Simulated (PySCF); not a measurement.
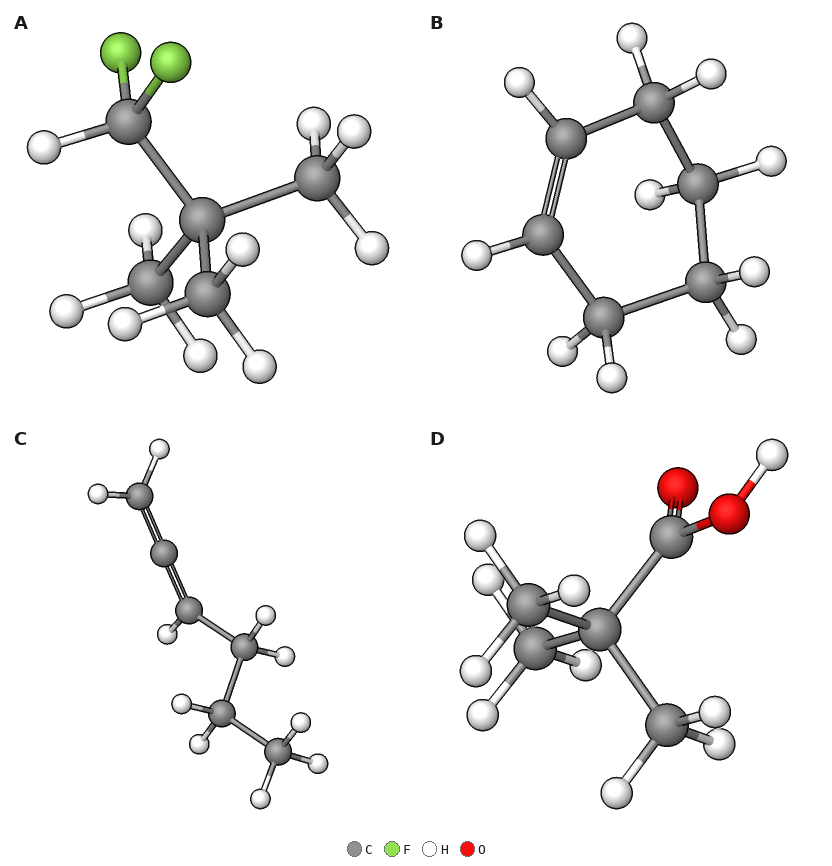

Figure drawn from computed geometries.

```xyz
16
charge 0, multiplicity 1
C    -0.0149    1.5137    0.3368
C     1.1948    0.9436    0.2956
C     1.4138   -0.5040   -0.0311
C     0.1695   -1.1552   -0.6280
C    -1.0845   -0.7500    0.1381
C    -1.2902    0.7614    0.0970
H    -0.0945    2.5834    0.5579
H     2.0803    1.5525    0.5066
H     2.2675   -0.6021   -0.7229
H     1.7238   -1.0409    0.8856
H     0.0649   -0.8404   -1.6811
H     0.2810   -2.2508   -0.6393
H    -0.9843   -1.0740    1.1889
H    -1.9699   -1.2663   -0.2649
H    -2.0454    1.0664    0.8412
H    -1.7121    1.0634   -0.8807
```

**Which panel shows the molecule in this file?**

B. The file holds C6H10, `C1=CCCCC1`.

Cost: 4 timed runs behind this (inputs of 16 to 17 atoms) needed 25 to 76 s of wall time each, on one thread (processor not recorded).
